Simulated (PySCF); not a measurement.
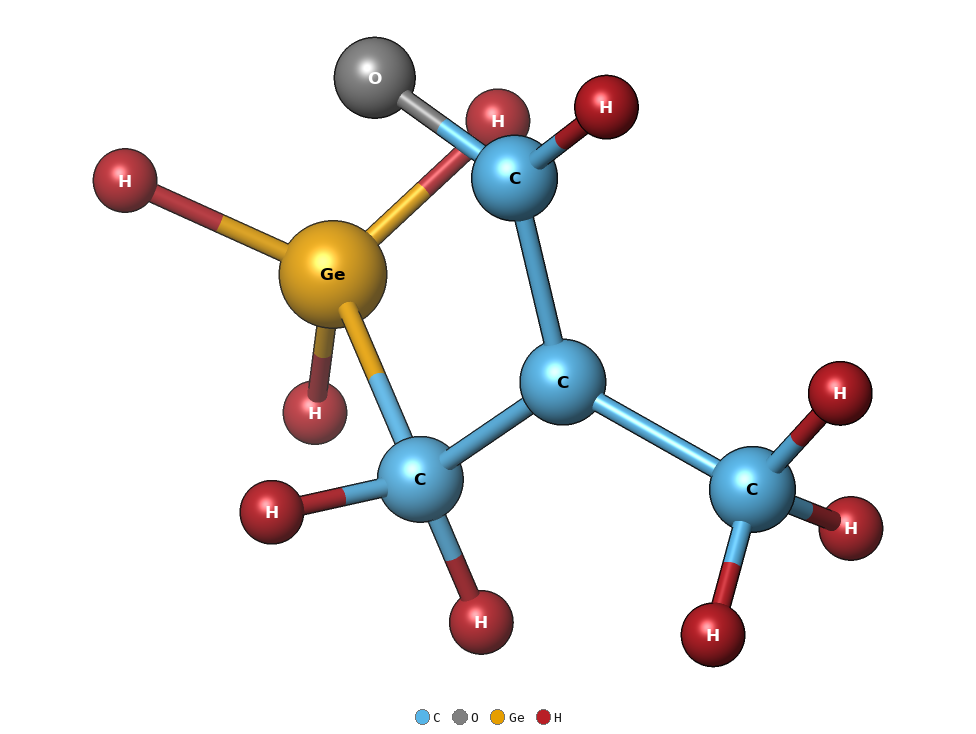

The species is neutral and a spin doublet. Computed geometry: GFN2-xTB optimisation. No frequency run is at hand to confirm it as a minimum. Properties computed with UKS B3LYP, def2-TZVP-core on Ge, pcH-1 on C H O, non-relativistic (PySCF 2.14.0).

Question: Give the isotropic g value at this level.

Answer: 2.00483.

Question: Estimate the ⟨S²⟩ of the determinant.

Answer: 0.759.

The geometry is semi-empirical. Around Ge such bond lengths and angles can be off by a tenth of an ångström or more and by several degrees, and values that hang on the shape move with them.

Time and hardware: the PySCF run behind this (15 atoms in its input) took 3.4 min of wall time on one thread of Arm Neoverse V2, with a peak memory of 1.2 GiB. The host was shared with other jobs, which can slow a run.
